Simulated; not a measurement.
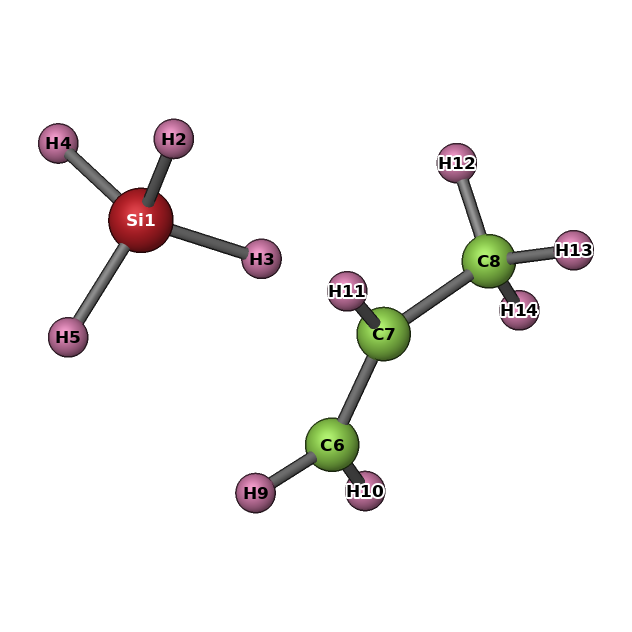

The questions are on Mulliken charges. The geometry was computed by an optimisation with PBE0-D4/def2-TZVP. Method: RKS PBE0-D4/def2-TZVP.

**Which atom carries the highest charge (most positive or least negative)?**

H9, H12, H13 (0.13 e).

**And the lowest?**

C8 (−0.33 e).

Give the Mulliken charges atom by atom.

```csv
atom,value (e)
Si1,0.07
H2,−0.02
H3,−0.02
H4,−0.03
H5,−0.02
C6,−0.29
C7,−0.12
C8,−0.33
H9,0.13
H10,0.12
H11,0.12
H12,0.13
H13,0.13
H14,0.12
```

Mulliken values depend strongly on the basis set and can even reverse the polarity of a bond.

The PBE0-D4/def2-TZVP run behind this (14 atoms in its input) took 79 s of wall time on 4 threads (processor not recorded). The program was a development build.
